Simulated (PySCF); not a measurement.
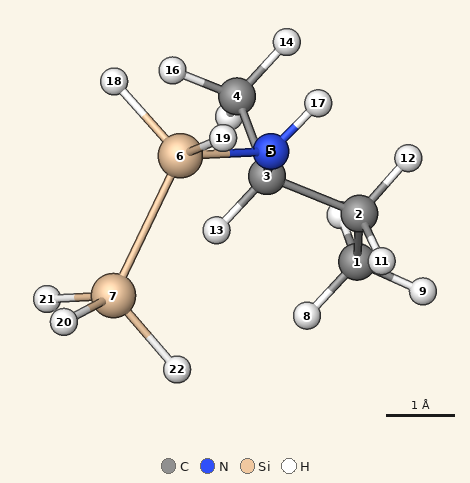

**Figure 1.** The input geometry (ball-and-stick view, seen at a tilt; atoms are numbered from 1 in the order of the input).

# C4H15NSi2: NMR shielding calculation

C4H15NSi2, computed with GIAO PBE0/pcSseg-1 NMR shielding, non-relativistic, gas phase (PySCF 2.14.0).

The geometry comes from this level: GFN2-xTB. Figures and captions count atoms from 1; the log counts them from 0 in places.

Input
```
{"job": {"xc": "PBE0", "basis": "pcSseg-1", "kind": "nmr", "pop": false}, "charge": 0, "multiplicity": 1}
C     -2.309686    -1.593418     0.102904
C     -1.679498    -0.354223    -0.520215
C     -0.464064     0.170273     0.256360
C     -0.860382     0.772763     1.605615
N      0.244893     1.128825    -0.562567
Si     1.941787     1.400106    -0.494880
Si     2.981778    -0.651372    -0.603807
H     -1.567955    -2.381409     0.213264
H     -3.112262    -1.964047    -0.530798
H     -2.727231    -1.373014     1.081989
H     -1.346285    -0.592266    -1.532898
H     -2.426107     0.440796    -0.594411
H      0.223652    -0.665522     0.433971
H     -1.562200     1.592273     1.459056
H     -1.322154     0.026871     2.246180
H      0.023593     1.161340     2.106065
H     -0.348108     1.912386    -0.795416
H      2.381650     2.172033     0.691892
H      2.162766     2.290284    -1.640881
H      4.345267    -0.538375    -1.130848
H      3.113104    -1.303449     0.706968
H      2.297032    -1.631470    -1.454214
```

The first line tells a small driver script what to run in PySCF; the rest is the geometry in Å.

Launched with:
```bash
OMP_NUM_THREADS=1 python <driver script> task.json out
```

Log
```
coarse grid: 17960 points
cycle   1  E = -794.5412801587  dE =  3.509e-01  |g| = 4.879e-01  |ddm| = 3.968e+00
cycle   2  E = -794.5128844428  dE =  2.840e-02  |g| = 6.070e-01  |ddm| = 1.099e+00
cycle   3  E = -794.5994546431  dE = -8.657e-02  |g| = 7.689e-02  |ddm| = 7.090e-01
cycle   4  E = -794.6005775042  dE = -1.123e-03  |g| = 3.040e-02  |ddm| = 9.924e-02
cycle   5  E = -794.6007861358  dE = -2.086e-04  |g| = 4.715e-03  |ddm| = 2.982e-02
cycle   6  E = -794.6007908747  dE = -4.739e-06  |g| = 1.369e-03  |ddm| = 5.986e-03
final grid: 160256 points
cycle   7  E = -794.6396238236  dE = -3.886e-05  |g| = 9.426e-03  |ddm| = 2.986e-02
cycle   8  E = -794.6396114956  dE =  1.233e-05  |g| = 1.175e-02  |ddm| = 2.074e-02
cycle   9  E = -794.6396462436  dE = -3.475e-05  |g| = 9.163e-04  |ddm| = 1.213e-02
cycle  10  E = -794.6396464124  dE = -1.688e-07  |g| = 2.965e-04  |ddm| = 1.123e-03
cycle  11  E = -794.6396464307  dE = -1.829e-08  |g| = 5.587e-05  |ddm| = 2.960e-04
cycle  12  E = -794.6396464313  dE = -6.376e-10  |g| = 2.110e-05  |ddm| = 7.716e-05
```

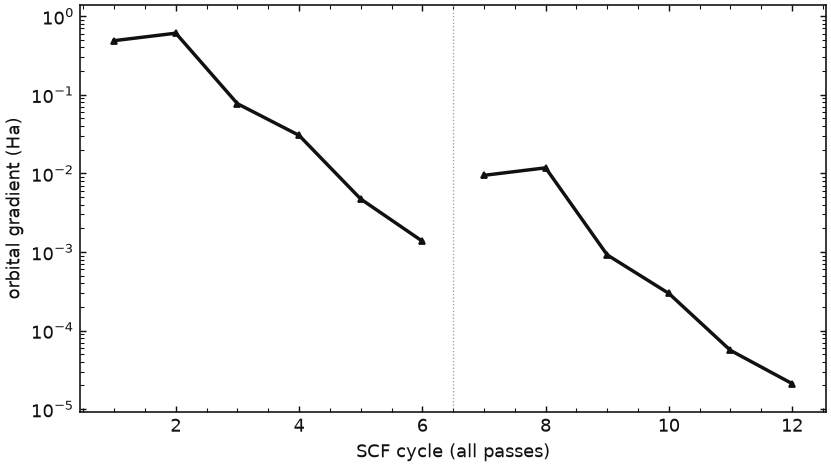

**Figure 2.** Convergence of the self-consistent field: orbital gradient against the SCF cycle. The dotted line marks the change from a coarse to the final integration grid. The first 6 cycles use a coarse grid, the final grid takes over at cycle 7, and the field converges after 12 cycles in all.

```
converged SCF energy = -794.6396464313

GIAO shielding tensors (ppm)
atom      isotropic    diamagn.    paramagn.     s11        s22        s33       span
  0 C      172.332     246.916     -74.584    160.784    169.276    186.936     26.153
  1 C      146.456     248.591    -102.135    128.610    138.975    171.784     43.174
  2 C      129.884     244.923    -115.039    114.940    121.183    153.529     38.589
  3 C      162.557     249.671     -87.114    145.464    156.575    185.634     40.170
  4 N      221.192     324.762    -103.571    187.345    209.071    267.159     79.813
  5 Si     405.077     881.200    -476.124    343.703    386.424    485.103    141.400
  6 Si     471.266     880.973    -409.707    451.403    478.515    483.881     32.478
  7 H       30.898      30.823       0.075     26.305     29.704     36.683     10.378
  8 H       30.530      27.788       2.742     25.782     27.505     38.303     12.521
  9 H       30.764      30.074       0.690     26.038     30.037     36.217     10.180
 10 H       29.893      32.929      -3.036     25.382     30.374     33.923      8.541
 11 H       30.688      32.750      -2.062     26.941     30.613     34.509      7.568
 12 H       29.660      35.796      -6.136     25.248     30.383     33.348      8.100
 13 H       31.310      31.962      -0.652     28.470     28.773     36.688      8.218
 14 H       30.282      31.948      -1.666     25.342     29.090     36.414     11.072
 15 H       30.270      31.862      -1.592     25.716     29.519     35.575      9.859
 16 H       32.050      35.331      -3.282     23.304     31.976     40.869     17.566
 17 H       26.437      29.423      -2.986     22.022     25.000     32.290     10.268
 18 H       26.796      29.391      -2.595     23.127     25.022     32.240      9.113
 19 H       28.439      28.721      -0.283     25.130     25.537     34.648      9.518
 20 H       28.143      30.184      -2.042     24.767     26.674     32.986      8.218
 21 H       28.273      30.488      -2.215     24.559     27.191     33.068      8.509
```

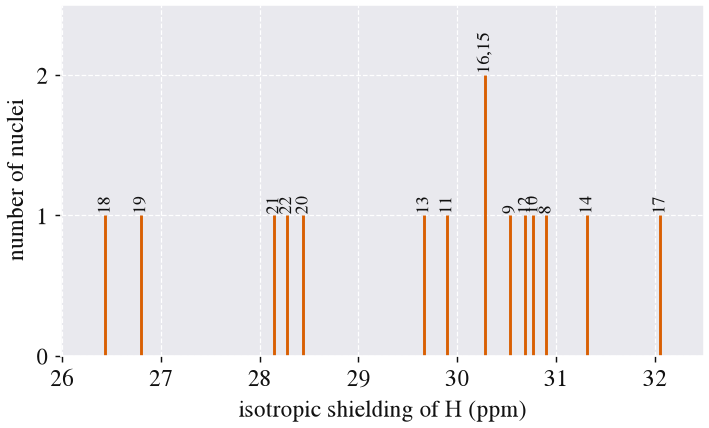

**Figure 3.** Isotropic shieldings of the hydrogen nuclei in this fixed geometry, labelled by atom number; shielding grows to the right, so chemical shift grows to the left. The least shielded is H18 (26.4 ppm), the most shielded H17 (32.0 ppm).

Key numbers

```json
{"quantity": "outcome", "value": "converged"}
{"quantity": "total energy", "value": "−794.639646 hartree"}
{"quantity": "HOMO", "value": "−6.64 eV"}
{"quantity": "LUMO", "value": "−0.06 eV"}
{"quantity": "dipole moment", "value": "1.31 D"}
{"quantity": "isotropic shielding, C", "value": "129.9 to 172.3 ppm"}
{"quantity": "isotropic shielding, N", "value": "221.2 ppm"}
{"quantity": "isotropic shielding, Si", "value": "405.1 to 471.3 ppm"}
{"quantity": "isotropic shielding, H", "value": "26.4 to 32.0 ppm"}
{"quantity": "hardware", "value": "1 CPU thread, shared host"}
{"quantity": "wall time", "value": "30 s"}
{"quantity": "peak memory", "value": "1 GiB"}
```

Hardware used: one thread of AMD EPYC 7B13. The machine was shared with other jobs.
